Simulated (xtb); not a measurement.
**Run report: AlF3, energy and gradient calculation**

System: AlF3, SMILES [F][Al]([F])[F].
Method: GFN1-xTB (xtb 6.7.1 later snapshot).

The geometry comes from this level: GFN2-xTB.

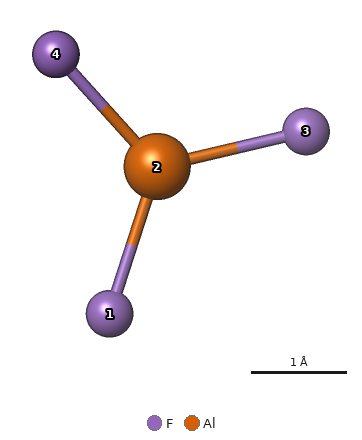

Figure 1. The structure (ball-and-stick view, seen at a tilt; atoms are numbered from 1 in the order of the input). Sticks mark near contacts.

The input (start.xyz):
```
4
AlF3
F      0.85317000    -0.73972000     1.17741000
Al    -0.00007000     0.00008000     0.00009000
F     -1.45506000    -0.58814000    -0.44535000
F      0.60196000     1.32778000    -0.73216000
```

Machine: 1 thread of Arm Neoverse V1, 24 GiB of memory available, shared host.

Run as:
```bash
xtb --gfn 1 --grad --acc 0.0001 -- start.xyz > start.out
```

What the program printed:
```
* xtb version 6.7.1
   ID    Z sym.   atoms
    1    9 F      1, 3, 4
    2   13 Al     2

           -------------------------------------------------
          |                Calculation Setup                |
           -------------------------------------------------

          program call               : xtb --gfn 1 --grad --acc 0.0001 -- start.xyz
          coordinate file            : start.xyz
          omp threads                :                     1

           -------------------------------------------------
          |                 G F N 1 - x T B                 |
           -------------------------------------------------

      * Hamiltonian:
        H0-scaling (s, p, d)           1.850000    2.250000    2.000000
        zeta-weighting                 0.000000
      * Dispersion:
        s8                             2.400000
        a1                             0.630000
        a2                             5.000000
        s9                             0.000000
      * Repulsion:
        kExp                           1.500000
        rExp                           1.000000
      * Coulomb:
        alpha                          2.000000
        third order                    atomic
        anisotropic                    false
      * Halogen bond correction:
        rad-scale                      1.300000
        damping                        0.440000

          ...................................................
          :                      SETUP                      :
          :.................................................:
          :  # basis functions                  22          :
          :  # atomic orbitals                  21          :
          :  # shells                            9          :
          :  # electrons                        24          :
          :  # halogen bonds                     0          :
          :  max. iterations                   250          :
          :  Hamiltonian                  GFN1-xTB          :
          :  restarted?                      false          :
          :  GBSA solvation                  false          :
          :  PC potential                    false          :
          :  electronic temp.          300.0000000     K    :
          :  accuracy                    0.0001000          :
          :  -> integral cutoff          0.6500000E+02      :
          :  -> integral neglect         0.1000000E-11      :
          :  -> SCF convergence          0.1000000E-09 Eh   :
          :  -> wf. convergence          0.2000000E-08 e    :
          :  Broyden damping             0.4000000          :
          :  net charge                          0          :
          :  unpaired electrons                  0          :
          ...................................................

 iter      E             dE          RMSdq      gap      omega  full diag
   1    -16.8996543 -0.168997E+02  0.689E+00    5.52       0.0  T
   2    -16.9144262 -0.147719E-01  0.349E+00    4.67       1.0  T
   3    -16.9101287  0.429756E-02  0.192E+00    5.30       1.0  T
   4    -16.9181235 -0.799486E-02  0.102E-02    4.91       4.9  T
   5    -16.9181242 -0.703184E-06  0.202E-03    4.91      24.7  T
   6    -16.9181242  0.339988E-09  0.721E-04    4.91      69.4  T
   7    -16.9181242 -0.357272E-08  0.137E-06    4.91   36536.9  T
   8    -16.9181242  0.355271E-14  0.298E-08    4.91  100000.0  T
   9    -16.9181242 -0.355271E-14  0.420E-09    4.91  100000.0  T
  10    -16.9181242  0.142109E-13  0.105E-10    4.91  100000.0  T

   *** convergence criteria satisfied after 10 iterations ***

         #    Occupation            Energy/Eh            Energy/eV
      -------------------------------------------------------------
         1        2.0000           -0.8657745             -23.5589
       ...           ...                  ...                  ...
         6        2.0000           -0.5711473             -15.5417
         7        2.0000           -0.5700345             -15.5114
         8        2.0000           -0.5529206             -15.0457
         9        2.0000           -0.5529199             -15.0457
        10        2.0000           -0.5445727             -14.8186
        11        2.0000           -0.5445722             -14.8186
        12        2.0000           -0.5443354             -14.8121 (HOMO)
        13                         -0.3638353              -9.9005 (LUMO)
        14                         -0.0907369              -2.4691
        15                         -0.0840296              -2.2866
        16                         -0.0840279              -2.2865
        17                         -0.0543714              -1.4795
       ...                                ...                  ...
        21                          0.4314856              11.7413
      -------------------------------------------------------------
                  HL-Gap            0.1805001 Eh            4.9117 eV
             Fermi-level           -0.4540854 Eh          -12.3563 eV

 SCC (total)                   0 d,  0 h,  0 min,  0.003 sec
 SCC setup                      ...        0 min,  0.000 sec (  1.747%)
 Dispersion                     ...        0 min,  0.000 sec (  0.703%)
 classical contributions        ...        0 min,  0.000 sec (  0.149%)
 integral evaluation            ...        0 min,  0.001 sec ( 23.479%)
 iterations                     ...        0 min,  0.001 sec ( 39.808%)
 molecular gradient             ...        0 min,  0.001 sec ( 29.912%)
 printout                       ...        0 min,  0.000 sec (  3.770%)

         :::::::::::::::::::::::::::::::::::::::::::::::::::::
         ::                     SUMMARY                     ::
         :::::::::::::::::::::::::::::::::::::::::::::::::::::
         :: total energy             -16.890278754974 Eh    ::
         :: gradient norm              0.010901800711 Eh/a0 ::
         :: HOMO-LUMO gap              4.911656997257 eV    ::
         ::.................................................::
         :: SCC energy               -16.918124216715 Eh    ::
         :: -> electrostatic           0.055221298197 Eh    ::
         :: repulsion energy           0.028359501444 Eh    ::
         :: dispersion energy         -0.000514039703 Eh    ::
         :: halogen bond corr.         0.000000000000 Eh    ::
         :: add. restraining           0.000000000000 Eh    ::
         :: total charge               0.000000000000 e     ::
         :::::::::::::::::::::::::::::::::::::::::::::::::::::

           -------------------------------------------------
          |                Property Printout                |
           -------------------------------------------------

    * Orbital Energies and Occupations

         #    Occupation            Energy/Eh            Energy/eV
      -------------------------------------------------------------
         1        2.0000           -0.8657745             -23.5589
         2        2.0000           -0.8657734             -23.5589
         3        2.0000           -0.8329491             -22.6657
         4        2.0000           -0.5907319             -16.0746
         5        2.0000           -0.5711475             -15.5417
         6        2.0000           -0.5711473             -15.5417
         7        2.0000           -0.5700345             -15.5114
         8        2.0000           -0.5529206             -15.0457
         9        2.0000           -0.5529199             -15.0457
        10        2.0000           -0.5445727             -14.8186
        11        2.0000           -0.5445722             -14.8186
        12        2.0000           -0.5443354             -14.8121 (HOMO)
        13                         -0.3638353              -9.9005 (LUMO)
        14                         -0.0907369              -2.4691
        15                         -0.0840296              -2.2866
        16                         -0.0840279              -2.2865
        17                         -0.0543714              -1.4795
        18                         -0.0205985              -0.5605
        19                         -0.0205973              -0.5605
        20                          0.4314746              11.7410
        21                          0.4314856              11.7413
      -------------------------------------------------------------
                  HL-Gap            0.1805001 Eh            4.9117 eV
             Fermi-level           -0.4540854 Eh          -12.3563 eV

  Mulliken/CM5 charges         n(s)   n(p)   n(d)
     1     -0.27833 -0.26208   1.776  5.503  0.000
     2      0.83499  0.78623   0.700  0.953  0.513
     3     -0.27833 -0.26208   1.776  5.503  0.000
     4     -0.27833 -0.26208   1.776  5.503  0.000

Wiberg/Mayer (AO) data.
largest (>0.10) Wiberg bond orders for each atom

 ---------------------------------------------------------------------------
     #   Z sym  total        # sym  WBO       # sym  WBO       # sym  WBO
 ---------------------------------------------------------------------------
     1   9      1.253 --     2      1.154
     2  13      3.463 --     3      1.154     1      1.154     4      1.154
     3   9      1.253 --     2      1.154
     4   9      1.253 --     2      1.154
 ---------------------------------------------------------------------------

Topologies differ in total number of bonds
Writing topology from bond orders to xtbtopo.mol

 dipole moment from electron density (au)
     X       Y       Z
  -0.0003   0.0003   0.0004  total (Debye):    0.001

           -------------------------------------------------
          | TOTAL ENERGY              -16.890278754974 Eh   |
          | GRADIENT NORM               0.010901800711 Eh/α |
          | HOMO-LUMO GAP               4.911656997257 eV   |
           -------------------------------------------------

------------------------------------------------------------------------
------------------------------------------------------------------------
 total:
 *  cpu-time:     0 d,  0 h,  0 min,  0.007 sec
 * ratio c/w:     1.000 speedup
 SCF:
 *  cpu-time:     0 d,  0 h,  0 min,  0.003 sec
 * ratio c/w:     1.000 speedup
```

Standard error:
```
normal termination of xtb
```

Results in brief:

| quantity | value |
| --- | --- |
| outcome | converged |
| electrons treated | 24 |
| total energy | −16.890279 hartree |
| dispersion energy | −0.000514 hartree |
| basis functions | 22 |
| largest force | 0.324 eV/Å |
| HOMO | −14.81 eV |
| LUMO | −9.90 eV |
| dipole moment | 0.00 D |
| peak memory | 0.076 GiB |

Notes:

Settings noted for this run: method = gfn1-xtb; task = gradient; x = {"accuracy": 0.0001}.
